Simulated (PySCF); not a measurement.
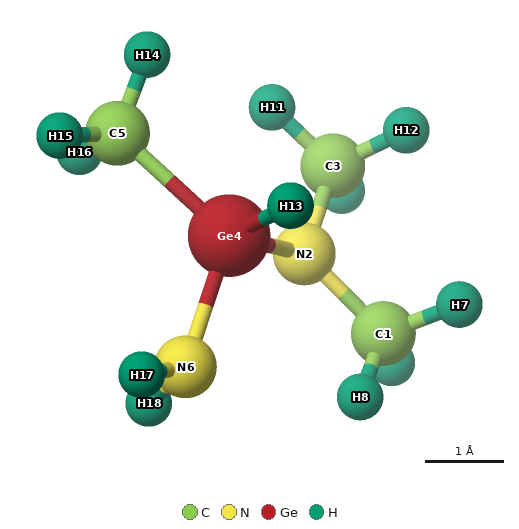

**Figure 1.** The input geometry (ball-and-stick view, seen at a tilt; atoms are numbered from 1 in the order of the input). Sticks mark near contacts.

# NMR shielding calculation, with input and output: C₃H₁₂GeN₂

System: C₃H₁₂GeN₂.
Method: GIAO X3LYP/6-31G* NMR shielding, non-relativistic, IEF-PCM tetrahydrofuran (PySCF 2.14.0).

The geometry comes from this level: GFN2-xTB. It belongs to a series of runs on one base structure; here: solvent tetrahydrofuran; X3LYP/6-31G*; aux def2-universal-jkfit. Figures and captions count atoms from 1; the log counts them from 0 in places.

**Input**
```
{"job": {"kind": "nmr", "xc": "X3LYP", "basis": "6-31G*", "solvent": "tetrahydrofuran", "pop": true, "scf": {"aux": "def2-universal-jkfit"}}, "charge": 0, "multiplicity": 1}
C     -1.852374    -1.003971    -0.120939
N     -0.832449    -0.024032     0.185704
C     -1.405147     1.288450     0.385964
Ge     0.829813    -0.210878    -0.572857
C      2.027033     1.159370     0.224813
N      1.251747    -1.942139    -0.190857
H     -2.439303    -0.731602    -1.007693
H     -1.377777    -1.966301    -0.297045
H     -2.540114    -1.094619     0.725208
H     -2.100214     1.258834     1.230842
H     -0.615600     2.001715     0.612216
H     -1.958823     1.644998    -0.492908
H      0.888768    -0.171973    -2.099248
H      1.827974     2.151727    -0.165438
H      3.064091     0.918788     0.006671
H      1.901652     1.182145     1.304373
H      2.148940    -2.262076    -0.526094
H      1.173022    -2.192119     0.785631
```

The first line tells a small driver script what to run in PySCF; the rest is the geometry in Å.

Run as:
```bash
OMP_NUM_THREADS=1 python <driver script> task.json out
```

**What the program printed**
```
final grid: 133112 points
cycle   1  E = -2307.4846694928  dE = -2.167e-01  |g| = 7.468e-01  |ddm| = 3.728e+00
cycle   2  E = -2307.3958746957  dE =  8.879e-02  |g| = 1.002e+00  |ddm| = 1.490e+00
cycle   3  E = -2307.5914003347  dE = -1.955e-01  |g| = 9.267e-02  |ddm| = 9.168e-01
cycle   4  E = -2307.5930999161  dE = -1.700e-03  |g| = 3.218e-02  |ddm| = 9.966e-02
cycle   5  E = -2307.5933249248  dE = -2.250e-04  |g| = 6.269e-03  |ddm| = 3.276e-02
cycle   6  E = -2307.5933326694  dE = -7.745e-06  |g| = 2.958e-03  |ddm| = 8.843e-03
cycle   7  E = -2307.5933346857  dE = -2.016e-06  |g| = 4.786e-04  |ddm| = 3.046e-03
cycle   8  E = -2307.5933347364  dE = -5.064e-08  |g| = 1.370e-04  |ddm| = 5.499e-04
cycle   9  E = -2307.5933347407  dE = -4.303e-09  |g| = 2.866e-05  |ddm| = 1.280e-04
cycle  10  E = -2307.5933347409  dE = -2.101e-10  |g| = 5.188e-06  |ddm| = 3.770e-05
converged SCF energy = -2307.5933347409

GIAO shielding tensors (ppm)
atom      isotropic    diamagn.    paramagn.     s11        s22        s33       span
  0 C      152.738     246.109     -93.371    129.400    138.945    189.871     60.471
  1 N      237.243     313.245     -76.003    206.443    239.715    265.569     59.126
  2 C      152.797     246.529     -93.732    130.769    137.922    189.700     58.931
  3 Ge    1493.417    2760.258   -1266.841   1399.321   1512.052   1568.878    169.557
  4 C      187.867     248.304     -60.436    181.164    182.289    200.150     18.986
  5 N      251.736     316.619     -64.883    216.164    262.398    276.647     60.483
  6 H       30.075      29.892       0.182     25.797     27.474     36.953     11.157
  7 H       29.039      30.604      -1.565     22.551     29.716     34.849     12.297
  8 H       30.209      30.112       0.097     26.035     27.641     36.951     10.916
  9 H       30.083      30.401      -0.318     26.037     27.436     36.776     10.738
 10 H       29.691      31.924      -2.233     23.547     30.284     35.242     11.695
 11 H       30.020      30.286      -0.267     25.773     27.529     36.757     10.985
 12 H       26.942      30.828      -3.885     20.802     21.154     38.872     18.070
 13 H       31.906      30.646       1.260     26.612     29.932     39.173     12.561
 14 H       32.227      29.770       2.457     27.301     29.602     39.779     12.478
 15 H       32.155      31.193       0.962     27.484     30.205     38.774     11.289
 16 H       32.648      29.611       3.037     24.476     28.216     45.253     20.777
 17 H       32.804      30.748       2.056     25.109     29.549     43.754     18.645
```

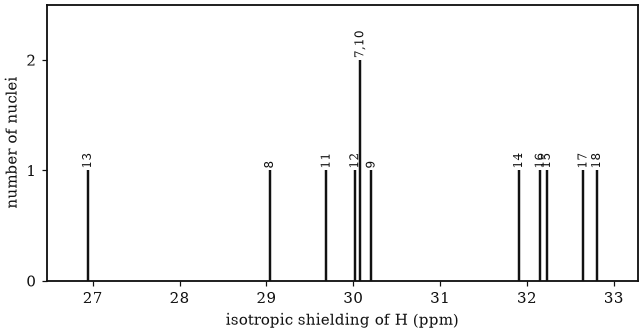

**Figure 2.** Isotropic shieldings of the hydrogen nuclei in this fixed geometry, labelled by atom number; shielding grows to the right, so chemical shift grows to the left. The least shielded is H13 (26.9 ppm), the most shielded H18 (32.8 ppm).

**Key numbers**

- outcome: converged
- total energy: −2307.593335 hartree
- HOMO: −5.58 eV
- LUMO: 1.46 eV
- dipole moment: 1.59 D
- isotropic shielding, C: 152.7 to 187.9 ppm
- isotropic shielding, N: 237.2 to 251.7 ppm
- isotropic shielding, Ge: 1493.4 ppm
- isotropic shielding, H: 26.9 to 32.8 ppm
- hardware: 1 CPU thread, shared host
- wall time: 21 s
- peak memory: 0.87 GiB

**Notes**

Settings chosen away from the usual ones: solvent tetrahydrofuran; X3LYP/6-31G*; aux def2-universal-jkfit. Spin–orbit coupling is left out, which matters for the heavy atoms.

Hardware: one thread of Intel Xeon Platinum 8488C. The machine was shared with other jobs.
